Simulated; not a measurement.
**Simulated STM of 1T-PtSSe, 2 layers, AB**

Aim: Tersoff-Hamann images and vacuum spectra of 1T-PtSSe, 2 layers, AB.

Method: plane-wave DFT, LDA, built-in PAW, in the first sound run; inputs show where later runs differ.

## (1) Set-up

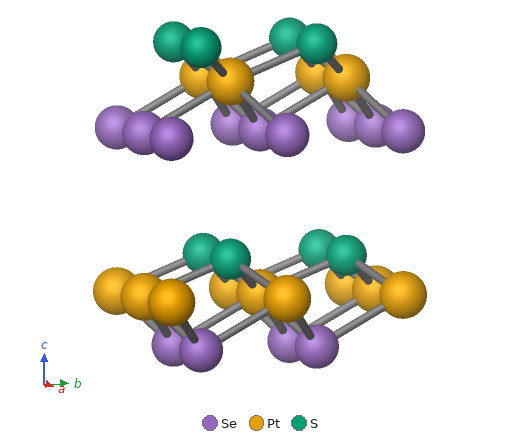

The cell as given, from the side, with the c axis up (selenium purple, platinum orange, sulfur teal). 2×2×1 cells are drawn. Bonds to atoms that aren't drawn are left out. Some periodic images of atoms are drawn too.

The cell holds 6 atoms: 2 Se, 2 Pt and 2 S. Its edges and angles: a = 3.660 Å, b = 3.660 Å, c = 45.595 Å, α = 90.0°, β = 90.0°, γ = 120.0°. Vacuum lies along c.

## (2) Relaxation

The starting cell is a guess, so the in-plane lattice and the atoms are relaxed first, with the slab cut off from its images along the normal.

Contents of input.yaml:

```yaml
crystal:
  lattice:
    - [3.66, 0.0, 0.0]
    - [-1.83, 3.1696529779, 0.0]
    - [0.0, 0.0, 45.5948152947]
  atoms:
    - { symbol: Se, position: [0.6666666667, 0.3333333333, 0.4200038947] }
    - { symbol: Pt, position: [0.0, 0.0, 0.4469363529] }
    - { symbol: S, position: [0.3333333333, 0.6666666667, 0.4665532147] }
    - { symbol: Se, position: [0.0, 0.0, 0.5334467853] }
    - { symbol: Pt, position: [0.3333333333, 0.6666666667, 0.5603792435] }
    - { symbol: S, position: [0.6666666667, 0.3333333333, 0.5799961053] }
  periodic: [true, true, false]
kpoints:
  mp_grid: { grid: [9, 9, 1] }
hamiltonian:
  xc: lda
scf:
  occupations: { method: fermi_dirac, width: 0.05 }
  convergence: { dr2_threshold: 1.0e-09 }
relax:
  f_tol: 0.015
  max_steps: 90
  cell: {}
output:
  write_potential: true
  write_density: true
  volumetric_format: npy
```

Command:

```console
dft run input.yaml --threads 4 --pin off --max-ram 6144MiB --backend cpu --events-out ev --progress --plain --runs-dir out
```

Numbers of over 12 decimals in the logs are rounded to 6 here.

The log of the run:

```text
Warning: relax.cell: scf.convergence.dr2_threshold = 1e-9 eV is looser than the 2.00594672303e-10 eV advised for a relaxation that steers and ends on the stress (1e-10 eV for each atom of the cell: 6, times the square of relax.cell.stress_2d_tol = 0.05 N/m over 17.3 Å (the atoms' height at the walk's start and 5 Å past either face), 2.891e-2 GPa, over a crystal's default 0.05). What an SCF threshold leaves in a stress goes as its square root, and in the free energy as the threshold itself, and one threshold admits the most on a small cell: [figures from the program's tests cut] Set scf.convergence.dr2_threshold to 2.00594672303e-10 eV or tighter. [rest of the remark cut]
Engine: dft, aarch64-unknown-linux-gnu
Pseudopotentials: kind: paw
Pseudopotential: Se, paw, valence charge 16, recommended cutoff 420 eV (normal), Se.paw
Pseudopotential: Pt, paw, valence charge 18, recommended cutoff 420 eV (normal), Pt.paw
Pseudopotential: S, paw, valence charge 6, recommended cutoff 420 eV (normal), S.paw
Functional definition: SPW92
  exchange = slater_x
  correlation = pw_c
Crystal: 6 atoms, lattice volume = 528.942 Å³
Basis set: ecut = 420 eV, 10257 PW (Γ)
Bands: 48, of which v1, the nominal top of the filled ones, is band 40 counted from 1 (39 counted from 0)
Symmetry: 6 space group operations
Space group: P3m1 (ITA 156), of the structure as read, at distance tolerance 8.1e-5 Å
k-points: 12 of 81 (time reversal used)
Non-local potential: Se, projectors of the file, l = 0: 2, l = 1: 2, l = 2: 3, l = 3: 1
Non-local potential: Pt, projectors of the file, l = 0: 3, l = 1: 2, l = 2: 2, l = 3: 1
Non-local potential: S, projectors of the file, l = 0: 2, l = 1: 2, l = 2: 2
PAW form: soft (Blöchl's): semilocal exchange-correlation on the pseudo side does not see the compensation charge
PAW frozen core: Se, regenerated for the run's functional, and the local potential with it (the file was generated under x = pbe(κ = 0.804, μ = 0.219515), c = pbe(β = 0.066725))
PAW frozen core: Pt, regenerated for the run's functional, and the local potential with it (the file was generated under x = pbe(κ = 0.804, μ = 0.219515), c = pbe(β = 0.066725))
PAW frozen core: S, regenerated for the run's functional, and the local potential with it (the file was generated under x = pbe(κ = 0.804, μ = 0.219515), c = pbe(β = 0.066725))
PAW one-centre angular grid: Se, 590 points (default); XC on 64 Gauss nodes
PAW one-centre angular grid: Pt, 590 points (default); XC on 64 Gauss nodes
PAW one-centre angular grid: S, 110 points (default); XC on 64 Gauss nodes
Initial density: superposition of atomic densities (neutral atoms: chi_scale 0, normalization atom), corrected by the library's trained network
Initial wavefunctions: pseudopotential atomic-orbital guess
Functional: x = slater, c = lda
SCF iter   1: F=—  HF=-36996.869927 eV  |F-HF|=—  |Δ(HF+E_count)|=         —  Δρ=3.30e-3  dr2=1.27e-1  ethr=1.77e-3  ⟨swp⟩=20.0  Hψ=4147  notcnv=0
preconditioner: auto → Resta (q_TF=auto, 1.991 Å⁻¹)  ε∞=2.2  [insulator: Δε(μ)=0.770 eV  Ē_g=9.726 eV  σ=0.050 eV  W_gap=1.00  n_scr=46 (ndim 8)  ℏωp=10.7 eV  f_vac=0.763  D(μ)=0.00/eV (n_scr^D=0)  ε∞_Penn≈2.2  vacuum switching on, ρ_ref=6.9e-3 e/Å³]
SCF iter   2: F=—  HF=-36996.860728 eV  |F-HF|=—  |Δ(HF+E_count)|=   9.20e-3  Δρ=2.28e-3  dr2=1.84e-1  ethr=1.59e-4  ⟨swp⟩=4.2  Hψ=1388  notcnv=0  defer=23
preconditioner: auto → LDOS  [insulator: Δε(μ)=0.462 eV  Ē_g=9.633 eV  σ=0.050 eV  W_gap=0.98  n_scr=46 (ndim 8)  ℏωp=10.7 eV  f_vac=0.762  D(μ)=0.10/eV (n_scr^D=2)  ε∞_Penn≈2.2  β→1.0]
SCF iter   3: F=—  HF=-36996.855993 eV  |F-HF|=—  |Δ(HF+E_count)|=   4.74e-3  Δρ=1.50e-3  dr2=4.29e-2  ethr=1.59e-4  ⟨swp⟩=3.8  Hψ=1058  notcnv=0  defer=23
SCF iter   4: F=—  HF=-36996.847139 eV  |F-HF|=—  |Δ(HF+E_count)|=   8.85e-3  Δρ=2.71e-4  dr2=8.94e-4  ethr=5.36e-5  ⟨swp⟩=2.8  Hψ=1106  notcnv=0  defer=24
SCF iter   5: F=—  HF=-36996.847136 eV  |F-HF|=—  |Δ(HF+E_count)|=   2.56e-6  Δρ=1.56e-4  dr2=7.72e-4  ethr=1.12e-6  ⟨swp⟩=3.3  Hψ=1236  notcnv=0  defer=24
SCF iter   6: F=—  HF=-36996.847055 eV  |F-HF|=—  |Δ(HF+E_count)|=   8.11e-5  Δρ=6.10e-5  dr2=9.78e-5  ethr=9.65e-7  ⟨swp⟩=2.3  Hψ=722  notcnv=0  defer=24
SCF iter   7: F=—  HF=-36996.847042 eV  |F-HF|=—  |Δ(HF+E_count)|=   1.30e-5  Δρ=2.24e-5  dr2=6.00e-6  ethr=1.22e-7  ⟨swp⟩=3.0  Hψ=961  notcnv=0  defer=24
SCF iter   8: F=—  HF=-36996.847183 eV  |F-HF|=—  |Δ(HF+E_count)|=   1.41e-4  Δρ=8.79e-6  dr2=4.28e-7  ethr=7.51e-9  ⟨swp⟩=3.2  Hψ=1184  notcnv=0  defer=24
SCF iter   9: F=—  HF=-36996.847183 eV  |F-HF|=—  |Δ(HF+E_count)|=   1.38e-8  Δρ=3.15e-6  dr2=5.15e-8  ethr=5.35e-10  ⟨swp⟩=3.1  Hψ=1183  notcnv=0  defer=24
SCF iter  10: F=—  HF=-36996.847183 eV  |F-HF|=—  |Δ(HF+E_count)|=   6.10e-9  Δρ=1.05e-6  dr2=6.66e-9  ethr=6.43e-11  ⟨swp⟩=3.1  Hψ=1060  notcnv=0  defer=24
SCF iter  11: F=-36996.847183 eV  HF=-36996.847183 eV  |F-HF|=1.75e-10  |Δ(HF+E_count)|=  2.33e-10  Δρ=4.22e-7  dr2=7.48e-10  ethr=1.25e-12  ⟨swp⟩=10.1  Hψ=4921  notcnv=0
SCF 1 converged in 11 iterations: F = -36996.847183 eV  dr2 = 7.48e-10
  greatest PAW one-centre occupation: 1.000 electrons in one spin orbital (limit 2), on the Se atom at site 3 (counted from 0), in its partial waves of l = 2
relax step   1: F+E_penalty+E_count = -36996.84718283 eV  Δ(F+E_penalty+E_count) = +0.000e0 eV  max|allowed force component| = 2.950e0 eV/Å  Δτ_max = 0.0000 Å  P = +10.009 N/m  Ω = 528.942 Å³  fix = [c, alpha, beta]  reactions: c +0.000 N/m  (11 SCF iters, accepted)
Crystal: 6 atoms, lattice volume = 524.913 Å³
Basis set: ecut = 420 eV, 10065 PW (Γ)
Initial density: handed on by an earlier stage of this run
Initial wavefunctions: those handed on with the density
iter 1 solved again at ethr=2.30e-4 eV; its pass at ethr=3.10e-3 eV (dr2=1.84e-1 eV) is discarded
SCF iter   1: F=—  HF=-36997.698153 eV  |F-HF|=—  |Δ(HF+E_count)|=         —  Δρ=8.21e-3  dr2=1.88e-1  ethr=2.30e-4  ⟨swp⟩=2.9  Hψ=3794  notcnv=0
preconditioner: auto → Resta (q_TF=auto, 1.994 Å⁻¹)  ε∞=2.4  [insulator: Δε(μ)=0.654 eV  Ē_g=9.171 eV  σ=0.050 eV  W_gap=1.00  n_scr=34 (ndim 8)  ℏωp=10.8 eV  f_vac=0.755  D(μ)=0.01/eV (n_scr^D=0)  ε∞_Penn≈2.4  vacuum switching on, ρ_ref=6.1e-3 e/Å³]
SCF iter   2: F=—  HF=-36997.685640 eV  |F-HF|=—  |Δ(HF+E_count)|=   1.25e-2  Δρ=4.62e-3  dr2=3.96e-1  ethr=2.30e-4  ⟨swp⟩=4.4  Hψ=1359  notcnv=0  defer=13
SCF iter   3: F=—  HF=-36997.676864 eV  |F-HF|=—  |Δ(HF+E_count)|=   8.78e-3  Δρ=3.59e-3  dr2=3.28e-1  ethr=2.30e-4  ⟨swp⟩=4.8  Hψ=1060  notcnv=0  defer=21
[...]
SCF iter   7: F=—  HF=-36997.694392 eV  |F-HF|=—  |Δ(HF+E_count)|=   2.01e-4  Δρ=9.03e-5  dr2=7.64e-5  ethr=9.47e-7  ⟨swp⟩=2.5  Hψ=802  notcnv=0  defer=20
SCF iter   8: F=—  HF=-36997.694381 eV  |F-HF|=—  |Δ(HF+E_count)|=   1.14e-5  Δρ=3.58e-5  dr2=1.06e-5  ethr=9.55e-8  ⟨swp⟩=3.2  Hψ=975  notcnv=0  defer=20
SCF iter   9: F=—  HF=-36997.694370 eV  |F-HF|=—  |Δ(HF+E_count)|=   1.11e-5  Δρ=1.96e-5  dr2=4.53e-6  ethr=1.32e-8  ⟨swp⟩=3.0  Hψ=1042  notcnv=0  defer=20
SCF iter  10: F=—  HF=-36997.694514 eV  |F-HF|=—  |Δ(HF+E_count)|=   1.44e-4  Δρ=4.61e-6  dr2=9.74e-8  ethr=5.66e-9  ⟨swp⟩=2.9  Hψ=909  notcnv=0  defer=19
SCF iter  11: F=—  HF=-36997.694514 eV  |F-HF|=—  |Δ(HF+E_count)|=   5.96e-8  Δρ=1.84e-6  dr2=2.16e-8  ethr=1.22e-10  ⟨swp⟩=3.0  Hψ=1246  notcnv=0  defer=19
SCF iter  12: F=—  HF=-36997.694514 eV  |F-HF|=—  |Δ(HF+E_count)|=   7.73e-9  Δρ=9.80e-7  dr2=1.22e-8  ethr=2.71e-11  ⟨swp⟩=2.9  Hψ=1125  notcnv=0  defer=19
SCF iter  13: F=—  HF=-36997.694514 eV  |F-HF|=—  |Δ(HF+E_count)|=  8.29e-10  Δρ=4.53e-7  dr2=9.24e-9  ethr=1.52e-11  ⟨swp⟩=3.1  Hψ=933  notcnv=0  defer=19
SCF iter  14: F=-36997.694514 eV  HF=-36997.694514 eV  |F-HF|=2.62e-10  |Δ(HF+E_count)|=  5.68e-10  Δρ=1.46e-7  dr2=5.51e-10  ethr=1.25e-12  ⟨swp⟩=10.2  Hψ=4308  notcnv=0
SCF 3 converged in 14 iterations: F = -36997.694514 eV  dr2 = 5.51e-10
relax step   3: F+E_penalty+E_count = -36997.69451424 eV  Δ(F+E_penalty+E_count) = -3.970e-2 eV  max|allowed force component| = 8.351e-2 eV/Å  Δτ_max = 0.1944 Å  P = -1.550 N/m  Ω = 514.953 Å³  energy of the carried Pulay correction = +7.284e-4 eV  fix = [c, alpha, beta]  reactions: c -0.000 N/m  (14 SCF iters, accepted)
[...]
relax step   4: F+E_penalty+E_count = -36997.69810512 eV  Δ(F+E_penalty+E_count) = -3.591e-3 eV  max|allowed force component| = 1.046e-1 eV/Å  Δτ_max = 0.0668 Å  P = +0.929 N/m  Ω = 505.585 Å³  energy of the carried Pulay correction = +1.227e-3 eV  fix = [c, alpha, beta]  reactions: c +0.000 N/m  (15 SCF iters, accepted)
[...]
relax step   5: F+E_penalty+E_count = -36997.70141623 eV  Δ(F+E_penalty+E_count) = -3.311e-3 eV  max|allowed force component| = 1.138e-2 eV/Å  Δτ_max = 0.0273 Å  P = -0.002 N/m  Ω = 509.883 Å³  energy of the carried Pulay correction = +9.972e-4 eV  fix = [c, alpha, beta]  reactions: c -0.000 N/m  (11 SCF iters, accepted)
Initial wavefunctions: pseudopotential atomic-orbital guess (no wavefunctions were taken with the density)
iter 1 solved again at ethr=1.96e-7 eV; its pass at ethr=3.10e-3 eV (dr2=1.57e-4 eV) is discarded
SCF iter   1: F=—  HF=-36997.700418 eV  |F-HF|=—  |Δ(HF+E_count)|=         —  Δρ=2.44e-5  dr2=4.14e-7  ethr=1.96e-7  ⟨swp⟩=5.5  Hψ=6383  notcnv=0
preconditioner: auto → Resta (q_TF=auto, 2.004 Å⁻¹)  ε∞=2.4  [insulator: Δε(μ)=0.832 eV  Ē_g=9.251 eV  σ=0.050 eV  W_gap=1.00  n_scr=28 (ndim 8)  ℏωp=10.9 eV  f_vac=0.748  D(μ)=0.00/eV (n_scr^D=0)  ε∞_Penn≈2.4  vacuum switching on, ρ_ref=6.2e-3 e/Å³]
SCF iter   2: F=—  HF=-36997.700549 eV  |F-HF|=—  |Δ(HF+E_count)|=   1.31e-4  Δρ=1.26e-5  dr2=1.41e-7  ethr=5.17e-10  ⟨swp⟩=4.0  Hψ=1657  notcnv=0
SCF iter   3: F=—  HF=-36997.700549 eV  |F-HF|=—  |Δ(HF+E_count)|=   5.31e-8  Δρ=4.25e-6  dr2=4.35e-7  ethr=1.76e-10  ⟨swp⟩=3.0  Hψ=1146  notcnv=0  recentre
SCF iter   4: F=—  HF=-36997.700549 eV  |F-HF|=—  |Δ(HF+E_count)|=   2.29e-8  Δρ=2.53e-6  dr2=1.04e-7  ethr=1.76e-10  ⟨swp⟩=3.1  Hψ=974  notcnv=0
SCF iter   5: F=—  HF=-36997.700549 eV  |F-HF|=—  |Δ(HF+E_count)|=   5.36e-9  Δρ=4.90e-7  dr2=1.14e-9  ethr=1.30e-10  ⟨swp⟩=1.8  Hψ=738  notcnv=0
SCF iter   6: F=-36997.700549 eV  HF=-36997.700549 eV  |F-HF|=3.57e-10  |Δ(HF+E_count)|=  1.82e-10  Δρ=2.63e-7  dr2=3.47e-10  ethr=1.25e-12  ⟨swp⟩=16.4  Hψ=4639  notcnv=0
SCF 6 converged in 6 iterations: F = -36997.700549 eV  dr2 = 3.47e-10
relax step   6: F+E_penalty+E_count = -36997.70054911 eV  Δ(F+E_penalty+E_count) = +8.671e-4 eV  max|allowed force component| = 1.136e-2 eV/Å  Δτ_max = 0.0000 Å  P = -0.006 N/m  Ω = 509.883 Å³  fix = [c, alpha, beta]  reactions: c -0.000 N/m  stress off target by 5.88e-3 N/m on what of the cell is left free  SCF on the basis re-selected at this cell (its energy is not comparable with the rows above)  (6 SCF iters)
basis re-selected at this cell: Δ(F+E_penalty+E_count) = +8.671e-4 eV, ΔP = -0.004 N/m vs the last step (what re-selecting the basis moved, of the pressure what is left beyond the Pulay correction that the steps carried, after the strain that the cell walked since its last selection, with what the two solves' SCF thresholds leave and, on support functions, any second-order correction that the steps lacked; it is no m [...]
WARN: The output density's exchange-correlation potential varies sharply where the density is thin. Do not read a vacuum level from v_tot or v_xc, or from such a field of the output density. On a cell that repeats whose density bears no net charge and no dipole along the vacuum's axis use v_es (v_loc + v_h of the components); under efield.dipole_correction with no amplitude use v_es + v_field, which holds any externa [...]
SCF converged after 6 iterations
Free energy (F): -36997.700549 eV
Harris-Foulkes:  -36997.700549 eV  (|F-HF|=3.57e-10)
Internal energy: -36997.700491 eV  (E = F + TS)
E sigma→0 (E₀):  -36997.700520 eV
Entropy (-TS):   -0.000058 eV (-0.010 meV/atom)
Fermi energy:    -5.323043 eV
--- Per-component energies (eV) ---
  E_band       = -2691.483040
  E_kinetic    = 1730.585573
  E_local      = -428503.445907  (includes V_loc(G=0)·N_el)
  E_nonlocal   = -706.234031
  E_hartree    = 212971.234674
  E_xc         = -921.407368
  E_vxc        = -979.186168  (∫ρ·V_xc dr)
  E_paw        = -23147.353559  (= ΣΔE_a)
  E_vpaw       = -175.666872  (= ΣTr[D̂ρ^β])
  E_aug_tail   = -0.000865  (compensation charges beyond the density's cutoff)
  E_ewald      = 201573.252133
  E_core_change = 5.668859  (= ΣΔE_core)
  E_smearing   = -0.000058  (= −TS)
  E_closure    = -0.000000  (closes the sum)
  Σ components = -36997.700549   (vs F -36997.700549, Δ=0.00e0)
--- Forces (eV/Å), atoms counted from 1 ---
  atom   1  Se     0.00000000     0.00000000    -0.00656795
  atom   2  Pt    -0.00000000    -0.00000000     0.01141484
  atom   3  S     -0.00000000    -0.00000000    -0.00032591
  atom   4  Se     0.00000000     0.00000000    -0.00989139
  atom   5  Pt    -0.00000000    -0.00000000     0.00695660
  atom   6  S     -0.00000000    -0.00000000    -0.00125242
  max |Σ_I F_I| component: 3.34e-4 eV/Å
--- 2D stress c σ (N/m, compression-positive) ---
       -0.005882       0.000000      -0.000000
        0.000000      -0.005882      -0.000000
       -0.000000      -0.000000      -0.000000
  P = ½ c Tr σ = -0.0059 N/m
--- Band table (eV; the first three rows and the last of 12) ---
  k-point 0: bands = [... 36 lower, -6.5877, -6.1003, -6.0998, -6.0998, -3.2262, -3.2262, -2.7393, -2.7393, ... 4 higher]
  k-point 1: bands = [... 36 lower, -6.5606, -6.0708, -6.0037, -5.7333, -4.0460, -3.5287, -3.4461, -2.9458, ... 4 higher]
  k-point 2: bands = [... 36 lower, -6.7380, -6.2473, -6.1560, -5.9941, -4.8715, -4.1967, -3.7068, -3.1876, ... 4 higher]
  k-point 11: bands = [... 36 lower, -7.4759, -7.1692, -6.9805, -6.7269, -4.7576, -4.6417, -3.9134, -3.7735, ... 4 higher]
  the weakly bound empty levels are not read free of the cell's end (no_gap_told)
--- Relaxed structure (5 steps of the walk, 5 accepted, 1 SCFs on fresh bases) ---
  F+E_penalty+E_count = -36997.70054911 eV   max|allowed force component| = 1.136e-2 eV/Å   (the final SCF, on the basis selected at the relaxed cell)
  cell:  # Å, volume = 509.8829 Å³
    - [3.593455, 0, 0]
    - [-1.796727, 3.112023, 0]
    - [0, 0, 45.5948152947]
  atoms:
    - { symbol: Se, position: [0.666667, 0.333333, 0.413570] }
    - { symbol: Pt, position: [0, 0, 0.442609] }
    - { symbol: S, position: [0.333333, 0.666667, 0.468686] }
    - { symbol: Se, position: [0, 0, 0.532809] }
    - { symbol: Pt, position: [0.333333, 0.666667, 0.561795] }
    - { symbol: S, position: [0.666667, 0.333333, 0.587846] }
```

It took 51 s on 4 threads of Arm Neoverse V2, shared host; peak memory 0.99 GiB.

Step by step:

```
step  energy less that of the first step (eV)  largest force component (eV/Å)  volume (Å³)
   1                                   0.0000                          2.9501       528.94
   2                                  -0.8076                          0.2533       524.91
   3                                  -0.8473                          0.0835       514.95
   4                                  -0.8509                          0.1046       505.58
   5                                  -0.8542                          0.0114       509.88
  6*                                  -0.8534                          0.0114       509.88
```

Relaxation steps marked * repeat the geometry before them on a plane-wave basis chosen anew for their cell, so energy and pressure can jump there.

The run keeps the 6 symmetry operations that it works with, so distortions that break them were not tested.

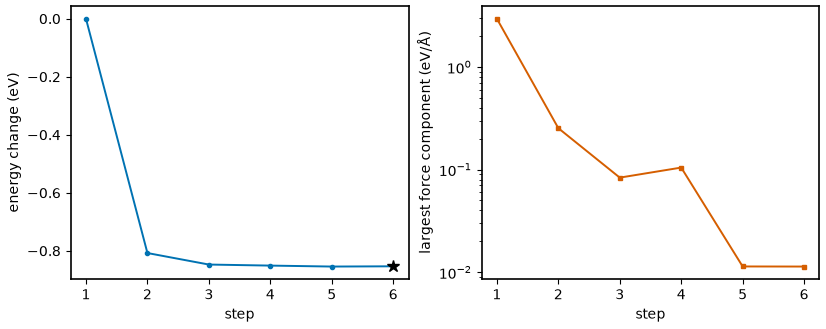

Energy and largest force along the relaxation. Stars mark steps on a basis chosen anew.

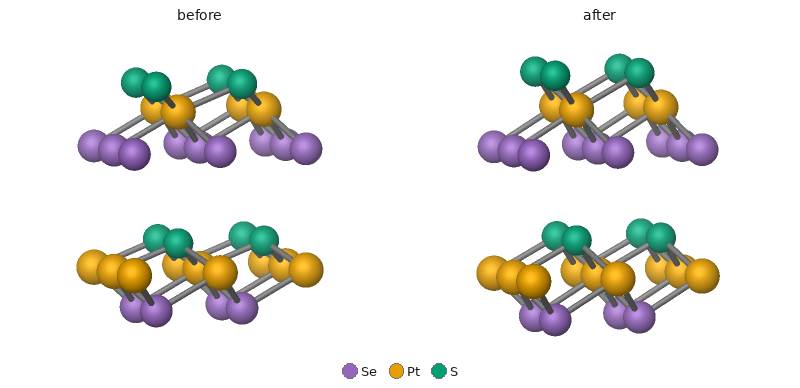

Before and after, at one scale. Bonds to atoms that aren't drawn are left out.

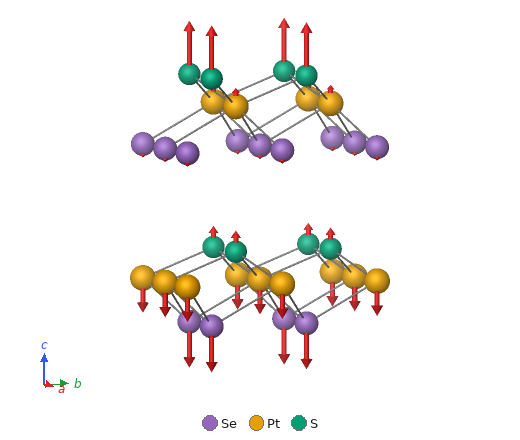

Displacements in the relaxation, exaggerated, measured against the changing cell; the longest in the cell stands for 0.36 Å. Bonds to atoms that aren't drawn are left out. 2×2×1 cells are drawn. Some periodic images of atoms are drawn too.

```
cell as run  before  after  change
      a (Å)   3.660  3.593  -1.8 %
      b (Å)   3.660  3.593  -1.8 %
```

The atoms that moved most (Å, along periodic axes as changes of fractional coordinates times the final cell, across vacuum about the mean position):

| atom | dx | dy | dz | length |
| --- | --- | --- | --- | --- |
| S6 | 0.000 | 0.000 | 0.358 | 0.358 |
| Se1 | 0.000 | 0.000 | -0.293 | 0.293 |
| Pt2 | 0.000 | 0.000 | -0.197 | 0.197 |
| S3 | 0.000 | 0.000 | 0.097 | 0.097 |
| Pt5 | 0.000 | 0.000 | 0.065 | 0.065 |
| Se4 | 0.000 | 0.000 | -0.029 | 0.029 |

The relaxed structure:

```xyz
6
Lattice="3.5935 0.0000 0.0000 -1.7967 3.1120 0.0000 0.0000 0.0000 45.5948" Properties=species:S:1:pos:R:3
Se    1.7967    1.0373   18.8567
Pt    0.0000    0.0000   20.1807
S     0.0000    2.0747   21.3697
Se    0.0000    0.0000   24.2933
Pt    0.0000    2.0747   25.6150
S     1.7967    1.0373   26.8027
```

The lattice constant a goes from 3.660 to 3.593 Å.

(Part 1 of 3 ends here.)

[Logs are printed without paths, hosts, clocks, repeated set-up lines and the standing remarks that a program may print on its own settings, such as how far it seeks lower states.]

[Hosts, paths, dates, database ids (printed as entryN), source tags and the programs' standing remarks are cut or masked in the printed files.]
